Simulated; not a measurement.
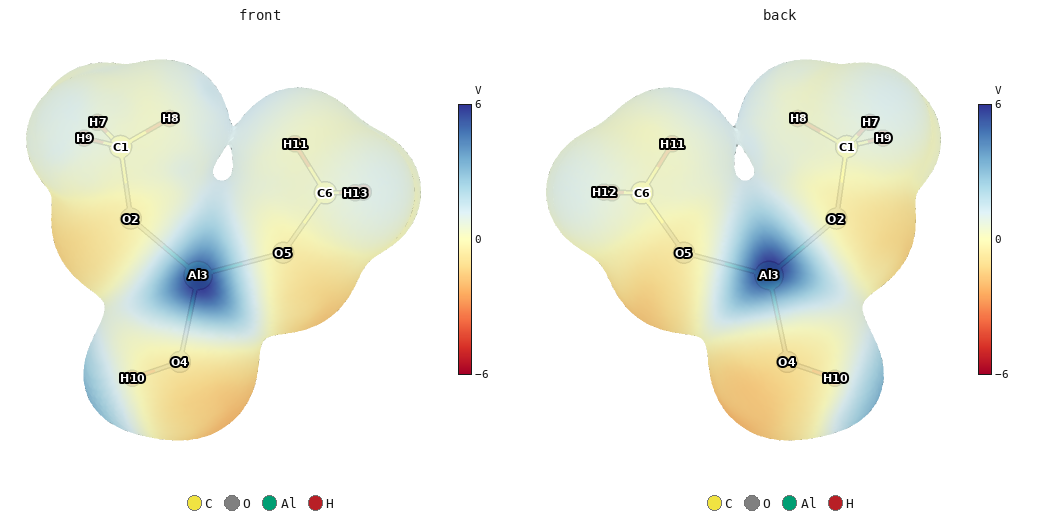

The picture shows: C2H7AlO3 (SMILES C[O][Al]([OH])[O]C). The electrostatic potential painted on the density surface at 0.004 e/bohr³, seen from the front and from behind; the colour scale runs from red (negative) to blue (positive).

Geometry: PBE0-D4/def2-TZVP.

Method: RKS PBE0-D4/def2-TZVPP.

```xyz
13

C     0.3859   -0.9592    1.8324
O     1.1028   -0.0593    1.0447
Al    0.9092    0.7878   -0.3934
O     2.1388    1.8306   -0.8918
O    -0.4317    0.6770   -1.3875
C    -1.6387   -0.0113   -1.4768
H     0.8671   -1.9434    1.8229
H    -0.6500   -1.0881    1.4953
H     0.3585   -0.6100    2.8701
H     2.9276    1.9428   -0.3642
H    -1.7368   -0.8002   -0.7205
H    -1.7312   -0.4797   -2.4624
H    -2.4810    0.6783   -1.3538
```

Q: Describe the electrostatic potential map.

A: The most negative region (about −1.9 V) lies over O4, the most positive (about +5.6 V) over Al3. O4 is a likely acceptor of a hydrogen bond.

Time and hardware: a run of the PBE0-D4/def2-TZVPP single point behind this (13 atoms in its input) took 3.7 s of wall time on 4 threads of Arm Neoverse V2. Command: `dft run in.yaml --threads 4 --pin off --events-out ev --progress --plain --max-ram 11315MiB`. The host was shared, and the program was a development build.
